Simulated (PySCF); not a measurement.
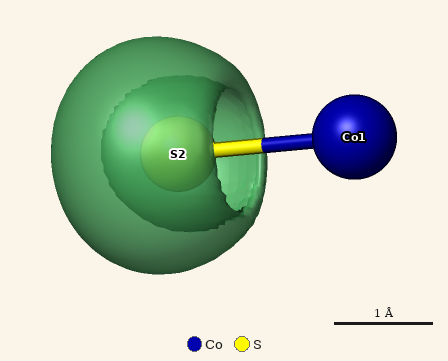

Figure. CoS (quartet). Isosurface of the ELF at 0.8 (green), seen from one side. Only the valence region is drawn (cores and ρ < 0.01 e/Å³ removed).

Level of theory: PySCF 2.14.0, PBE0/def2-TZVPP, non-relativistic Hamiltonian with scalar-relativistic core potentials where named, at a bond length of 1.974 Å.

```yaml
atoms:
  - { symbol: Co, position_ang: [0.0000, 0.0000, -0.6943] }
  - { symbol: S, position_ang: [0.0000, 0.0000, 1.2797] }
```

### Identify the bonds, lone pairs and shells in this picture.

The surface consists of one ring or bowl of non-bonding electrons around S.

Values along some short contacts:
Co–S (1.97 Å): the ELF peaks at about 0.70 in the valence shell of S, 0.8 Å from its nucleus, and is about 0.40 at the midpoint.
